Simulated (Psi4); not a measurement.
# Interaction calculation of C2H5ClNSi (charge −1) (part 1 of 2)

- system: C2H5ClNSi, charge −1, SMILES C#CN.[SiH2-]Cl
- method: SAPT0/6-31+G*, RHF (Psi4 1.11)

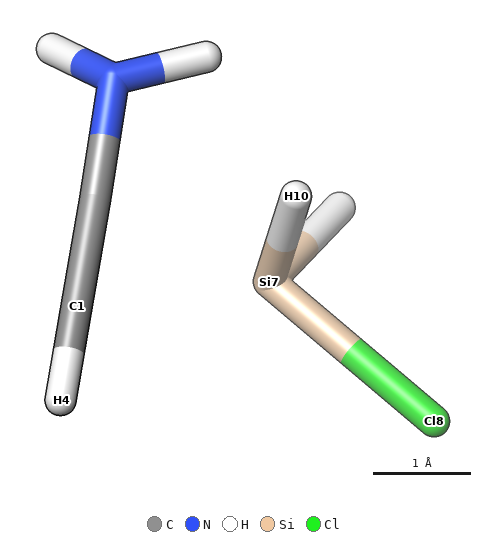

**Figure 1.** The structure (stick view, seen at a tilt; atoms are numbered from 1 in the order of the input).

Input file (job.inp):
```
memory 1600 MB

molecule {
  0 1
  C     -1.175720    -0.467020    -0.699300
  C     -0.190120    -0.142320    -0.093000
  N      0.916580     0.157980     0.607300
  H     -2.047420    -0.749720    -1.237100
  H      1.721180     0.401180     0.049300
  H      0.775480     0.799880     1.372800
  --
  -1 1
  Si     0.465230     2.573010    -1.739850
  Cl     0.446660     2.379380    -4.021380
  H      1.578190     3.565770    -1.697420
  H      1.260230     1.330270    -1.512930
  units angstrom
  symmetry c1
  no_reorient
  no_com
}

set basis 6-31+G*
set scf_type df
set freeze_core true

energy("sapt0")
```

Run on 1 thread of AMD EPYC (Zen 5), 24 GiB of memory available, shared host.

Run as:
```bash
psi4 -i job.inp -o job.out -n 1
```

Log:
```
Psi4 1.11 release

   => Loading Basis Set <=

    Name: 6-31+G*
    Role: ORBITAL
    Keyword: BASIS

   => Loading Basis Set <=

    Name: 6-31+G*
    Role: ORBITAL
    Keyword: BASIS

  //>>>>>>>>>>>>>>>>>>>>>>>>>>>>>>>>>>>//
  //              Dimer HF             //
  //<<<<<<<<<<<<<<<<<<<<<<<<<<<<<<<<<<<//

   => Loading Basis Set <=

    Name: 6-31+G*
    Role: ORBITAL
    Keyword: BASIS

         ---------------------------------------------------------
                                   SCF
                              RHF Reference
                        1 Threads,   1525 MiB Core
         ---------------------------------------------------------

  ==> Geometry <==

    Molecular point group: c1
    Full point group: C1

    Geometry (in Angstrom), charge = -1, multiplicity = 1:

       Center              X                  Y                   Z               Mass
    ------------   -----------------  -----------------  -----------------  -----------------
         C           -1.175720000000    -0.467020000000    -0.699300000000    12.000000000000
         C           -0.190120000000    -0.142320000000    -0.093000000000    12.000000000000
         N            0.916580000000     0.157980000000     0.607300000000    14.003074004430
         H           -2.047420000000    -0.749720000000    -1.237100000000     1.007825032230
         H            1.721180000000     0.401180000000     0.049300000000     1.007825032230
         H            0.775480000000     0.799880000000     1.372800000000     1.007825032230
         SI           0.465230000000     2.573010000000    -1.739850000000    27.976926534650
         CL           0.446660000000     2.379380000000    -4.021380000000    34.968852682000
         H            1.578190000000     3.565770000000    -1.697420000000     1.007825032230
         H            1.260230000000     1.330270000000    -1.512930000000     1.007825032230

  Running in c1 symmetry.

  Rotational constants: A =      0.17158  B =      0.01612  C =      0.01521 [cm^-1]
  Rotational constants: A =   5143.91860  B =    483.36489  C =    455.95296 [MHz]
  Nuclear repulsion =  226.297393584646841

  Charge       = -1
  Multiplicity = 1
  Electrons    = 56
  Nalpha       = 28
  Nbeta        = 28

  ==> Algorithm <==

  SCF Algorithm Type is DF.
  DIIS enabled.
  MOM disabled.
  Fractional occupation disabled.
  Guess Type is SAD.
  Energy threshold   = 1.00e-08
  Density threshold  = 1.00e-08
  Integral threshold = 1.00e-12

  ==> Primary Basis <==

  Basis Set: 6-31+G*
    Blend: 6-31+G*
    Number of shells: 54
    Number of basis functions: 113
    Number of Cartesian functions: 113
    Spherical Harmonics?: false
    Max angular momentum: 2

   => Loading Basis Set <=

    Name: (6-31+G* AUX)
    Role: JKFIT
    Keyword: DF_BASIS_SCF

  ==> Integral Setup <==

  DFHelper Memory: AOs need 0.073 GiB; user supplied 1.118 GiB.
  SCF_SUBTYPE=INCORE selected. In-core MEM_DF algorithm will be used.
  Using in-core AOs.

  ==> MemDFJK: Density-Fitted J/K Matrices <==

    J tasked:                   Yes
    K tasked:                   Yes
    wK tasked:                   No
    Memory [MiB]:              1144
    Algorithm:                 Core
    Schwarz Cutoff:           1E-12
    Mask sparsity (%):       5.2314
    Fitting Condition:        1E-10

   => Auxiliary Basis Set <=

  Basis Set: (6-31+G* AUX)
    Blend: HEAVY-AUG-CC-PVDZ-JKFIT
    Number of shells: 209
    Number of basis functions: 728
    Number of Cartesian functions: 728
    Spherical Harmonics?: false
    Max angular momentum: 3

  Minimum eigenvalue in the overlap matrix is 2.5454134129E-05.
  Reciprocal condition number of the overlap matrix is 2.7930359933E-06.
    Using symmetric orthogonalization.

  ==> Pre-Iterations <==

  SCF Guess: Superposition of Atomic Densities via on-the-fly atomic UHF (no occupation information).

   -------------------------
    Irrep   Nso     Nmo
   -------------------------
     A        113     113
   -------------------------
    Total     113     113
   -------------------------

  ==> Iterations <==

                           Total Energy        Delta E     RMS |[F,P]|

   @DF-RHF iter SAD:  -880.08563106841007   -8.80086e+02   0.00000e+00
   @DF-RHF iter   1:  -881.30244805779125   -1.21682e+00   3.98657e-03 DIIS/ADIIS
   @DF-RHF iter   2:  -881.42103787004169   -1.18590e-01   1.47318e-03 DIIS/ADIIS
   @DF-RHF iter   3:  -881.43546192362942   -1.44241e-02   2.48915e-04 DIIS/ADIIS
   @DF-RHF iter   4:  -881.43645501899846   -9.93095e-04   6.42484e-05 DIIS
   @DF-RHF iter   5:  -881.43651822008235   -6.32011e-05   2.65786e-05 DIIS
   @DF-RHF iter   6:  -881.43653083755862   -1.26175e-05   1.21823e-05 DIIS
   @DF-RHF iter   7:  -881.43653452469073   -3.68713e-06   5.95449e-06 DIIS
   @DF-RHF iter   8:  -881.43653560450889   -1.07982e-06   2.99420e-06 DIIS
   @DF-RHF iter   9:  -881.43653597188029   -3.67371e-07   9.71876e-07 DIIS
   @DF-RHF iter  10:  -881.43653600384141   -3.19611e-08   2.46700e-07 DIIS
   @DF-RHF iter  11:  -881.43653600591790   -2.07649e-09   7.16078e-08 DIIS
   @DF-RHF iter  12:  -881.43653600614766   -2.29761e-10   2.31273e-08 DIIS
   @DF-RHF iter  13:  -881.43653600617745   -2.97860e-11   6.06735e-09 DIIS
  Energy and wave function converged.

  ==> Post-Iterations <==

    Orbital Energies [Eh]
    ---------------------

    Doubly Occupied:

       1A   -104.594215     2A    -68.570134     3A    -15.475674
       4A    -11.147978     5A    -11.096209     6A    -10.327565
       7A     -7.796201     8A     -7.794510     9A     -7.794407
      10A     -5.924055    11A     -4.028416    12A     -4.027411
      13A     -4.026012    14A     -1.112494    15A     -0.877797
      16A     -0.854381    17A     -0.637814    18A     -0.588761
      19A     -0.560530    20A     -0.489966    21A     -0.403470
      22A     -0.294368    23A     -0.284065    24A     -0.265172
      25A     -0.252487    26A     -0.229434    27A     -0.222422
      28A     -0.094866

    Virtual:

      29A      0.169530    30A      0.177628    31A      0.204217
      32A      0.212720    33A      0.226571    34A      0.241303
      35A      0.245918    36A      0.260719    37A      0.264685
      38A      0.270994    39A      0.287977    40A      0.298411
      41A      0.319079    42A      0.325604    43A      0.329502
      44A      0.333004    45A      0.345658    46A      0.361666
      47A      0.383267    48A      0.386847    49A      0.398280
      50A      0.419033    51A      0.430928    52A      0.438847
      53A      0.478413    54A      0.503130    55A      0.560429
      56A      0.573918    57A      0.658464    58A      0.683382
      59A      0.707665    60A      0.738415    61A      0.760035
      62A      0.925712    63A      0.940255    64A      0.967467
      65A      0.983967    66A      1.016522    67A      1.024295
      68A      1.081245    69A      1.087729    70A      1.096128
      71A      1.106757    72A      1.114995    73A      1.124017
      74A      1.152667    75A      1.169552    76A      1.201008
      77A      1.214870    78A      1.310519    79A      1.333577
      80A      1.343606    81A      1.372462    82A      1.373520
      83A      1.382595    84A      1.401693    85A      1.413461
      86A      1.426427    87A      1.493626    88A      1.555677
      89A      1.664861    90A      1.712881    91A      1.726188
      92A      1.750761    93A      1.824396    94A      1.886951
      95A      1.940966    96A      1.967910    97A      2.119840
      98A      2.313465    99A      2.331182   100A      2.394726
     101A      2.427781   102A      2.692691   103A      2.844799
     104A      2.991503   105A      3.266921   106A      3.285668
     107A      3.320865   108A      3.472237   109A      3.939246
     110A      4.670841   111A      4.886398   112A      4.974367
     113A      5.284225

    Final Occupation by Irrep:
              A
    DOCC [    28 ]
    NA   [    28 ]
    NB   [    28 ]

  @DF-RHF Final Energy:  -881.43653600617745

   => Energetics <=

    Nuclear Repulsion Energy =            226.2973935846468407
    One-Electron Energy =               -1675.9262285810266349
    Two-Electron Energy =                 568.1922989902022891
    Total Energy =                       -881.4365360061774481

Computation Completed

Properties will be evaluated at   0.000000,   0.000000,   0.000000 [a0]

Properties computed using the SCF density matrix

 Multipole Moments:

 ------------------------------------------------------------------------------------
     Multipole            Electronic (a.u.)      Nuclear  (a.u.)        Total (a.u.)
 ------------------------------------------------------------------------------------

 L = 1.  Multiply by 2.5417464519 to convert [e a0] to [Debye]
 Dipole X            :        -29.8967576           29.5083002           -0.3884574
 Dipole Y            :       -153.8102667          149.7963223           -4.0139444
 Dipole Z            :        186.8534492         -181.8850246            4.9684245
 Magnitude           :                                                    6.3990539

 ------------------------------------------------------------------------------------

	total time  =          1 seconds =       0.02 minutes

  //>>>>>>>>>>>>>>>>>>>>>>>>>>>>>>>>>>>//
  //            Monomer A HF           //
  //<<<<<<<<<<<<<<<<<<<<<<<<<<<<<<<<<<<//

  ==> Geometry <==

    Molecular point group: c1
    Full point group: C1

    Geometry (in Angstrom), charge = 0, multiplicity = 1:

       Center              X                  Y                   Z               Mass
    ------------   -----------------  -----------------  -----------------  -----------------
         C           -1.175720000000    -0.467020000000    -0.699300000000    12.000000000000
         C           -0.190120000000    -0.142320000000    -0.093000000000    12.000000000000
         N            0.916580000000     0.157980000000     0.607300000000    14.003074004430
         H           -2.047420000000    -0.749720000000    -1.237100000000     1.007825032230
         H            1.721180000000     0.401180000000     0.049300000000     1.007825032230
         H            0.775480000000     0.799880000000     1.372800000000     1.007825032230
      Gh(SI)          0.465230000000     2.573010000000    -1.739850000000    27.976926534650
      Gh(CL)          0.446660000000     2.379380000000    -4.021380000000    34.968852682000
      Gh(H)           1.578190000000     3.565770000000    -1.697420000000     1.007825032230
      Gh(H)           1.260230000000     1.330270000000    -1.512930000000     1.007825032230

  Running in c1 symmetry.

  Rotational constants: A =      0.17158  B =      0.01612  C =      0.01521 [cm^-1]
  Rotational constants: A =   5143.91860  B =    483.36489  C =    455.95296 [MHz]
  Nuclear repulsion =   59.683428471777098

  Charge       = 0
  Multiplicity = 1
  Electrons    = 22
  Nalpha       = 11
  Nbeta        = 11

  ==> Iterations <==

                           Total Energy        Delta E     RMS |[F,P]|

   @DF-RHF iter SAD:  -131.01273799211356   -1.31013e+02   0.00000e+00
   @DF-RHF iter   1:  -131.75786304302642   -7.45125e-01   3.56346e-03 DIIS/ADIIS
   @DF-RHF iter   2:  -131.84076484240555   -8.29018e-02   1.32061e-03 DIIS/ADIIS
   @DF-RHF iter   3:  -131.85167737326464   -1.09125e-02   2.16011e-04 DIIS/ADIIS
   @DF-RHF iter   4:  -131.85230489734573   -6.27524e-04   7.75013e-05 DIIS
   @DF-RHF iter   5:  -131.85235716567990   -5.22683e-05   2.80529e-05 DIIS
   @DF-RHF iter   6:  -131.85237193928387   -1.47736e-05   1.28304e-05 DIIS
   @DF-RHF iter   7:  -131.85237532637368   -3.38709e-06   6.54569e-06 DIIS
   @DF-RHF iter   8:  -131.85237694966480   -1.62329e-06   2.52206e-06 DIIS
   @DF-RHF iter   9:  -131.85237725823723   -3.08572e-07   6.44274e-07 DIIS
   @DF-RHF iter  10:  -131.85237726946173   -1.12245e-08   1.02140e-07 DIIS
   @DF-RHF iter  11:  -131.85237726970917   -2.47439e-10   1.88083e-08 DIIS
   @DF-RHF iter  12:  -131.85237726971587   -6.70752e-12   3.53564e-09 DIIS
  Energy and wave function converged.

  ==> Post-Iterations <==

    Final Occupation by Irrep:
              A
    DOCC [    11 ]
    NA   [    11 ]
    NB   [    11 ]

  @DF-RHF Final Energy:  -131.85237726971587

   => Energetics <=

    Nuclear Repulsion Energy =             59.6834284717770984
    One-Electron Energy =                -295.5750657350956772
    Two-Electron Energy =                 104.0392599936027125
    Total Energy =                       -131.8523772697158734

Computation Completed

Properties will be evaluated at   0.000000,   0.000000,   0.000000 [a0]

Properties computed using the SCF density matrix

 Multipole Moments:

 ------------------------------------------------------------------------------------
     Multipole            Electronic (a.u.)      Nuclear  (a.u.)        Total (a.u.)
```

The Psi4 run behind this (10 atoms in its input) took 5.7 s on one thread of AMD EPYC 9B45 (Zen 5). The machine was shared, so the time is rough.
